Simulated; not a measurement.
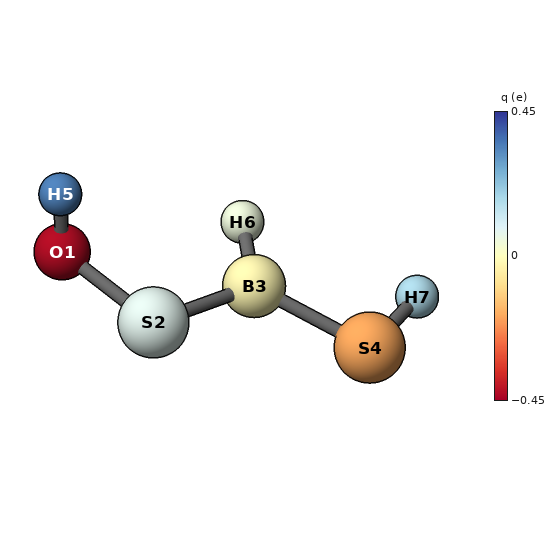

Atoms are coloured by their Mulliken charges. The geometry was computed by an optimisation with PBE0-D4/def2-TZVP. No frequency run is at hand to confirm it as a minimum. Properties computed with RKS PBE0-D4/def2-TZVP.

Question: Which atom carries the highest charge (most positive or least negative)?

Answer: H5 (0.34 e).

Question: And the lowest?

Answer: O1 (−0.42 e).

List the Mulliken charges.

```
atom  value (e)
  O1      −0.42
  S2       0.08
  B3      −0.02
  S4      −0.19
  H5       0.34
  H6       0.05
  H7       0.17
```

Mulliken values depend strongly on the basis set and can even reverse the polarity of a bond.

The PBE0-D4/def2-TZVP relaxation behind this (7 atoms in its input) needed 52 s on 2 threads of Arm Neoverse V1. The host was shared with other jobs. The program was a development build.
